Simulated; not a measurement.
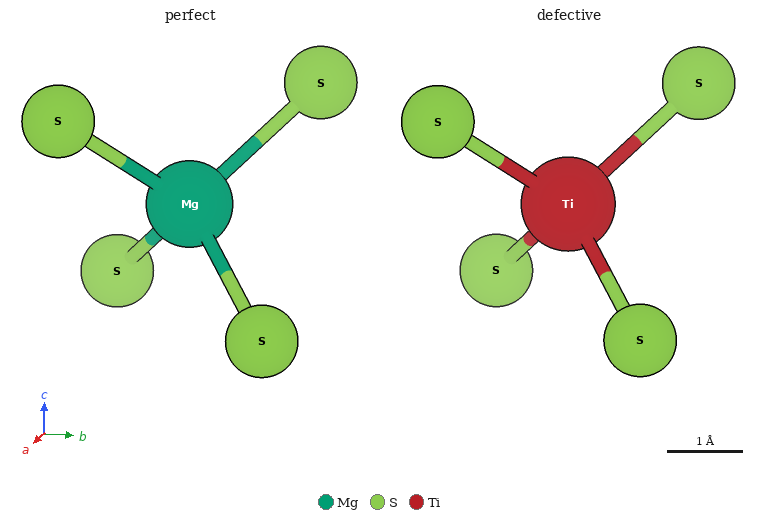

Left: perfect MgS. Right: the same region with one point defect, after relaxing the atoms in a supercell of 64 sites. Style: ball-and-stick. Shown: the atoms within 3.3 Å of one point, slightly off an axis.

Level of theory: DFT, PBEsol, PAW, plane waves. (plane-wave cutoff 420 eV; k-point mesh 1 × 1 × 1; mesh shifted by (0.25, 0.25, 0.25); collinear spin) Fermi-Dirac smearing of 0.01 eV. The axes drawn are those of the host's conventional cell.

Question: Which defect is it?

Answer: A magnesium atom is replaced by titanium.

The charge state of the cell is 0.

Question: What does the relaxation do around it?

Answer: In the host the Mg atom has 4 S at 2.45 Å; the Ti atom ends with 4 S at 2.43 to 2.44 Å. Of the host's atoms, a sulfur atom moves furthest from its site, by 0.02 Å. The cell's net moment is 2.00 μB.

Time and hardware: the run behind this (64 atoms in its input, 3 SCF iterations) took 8.8 s on one NVIDIA GB300 GPU, with 8 threads of Arm Neoverse V2. The machine was shared, so the time is rough. The program was a development build.
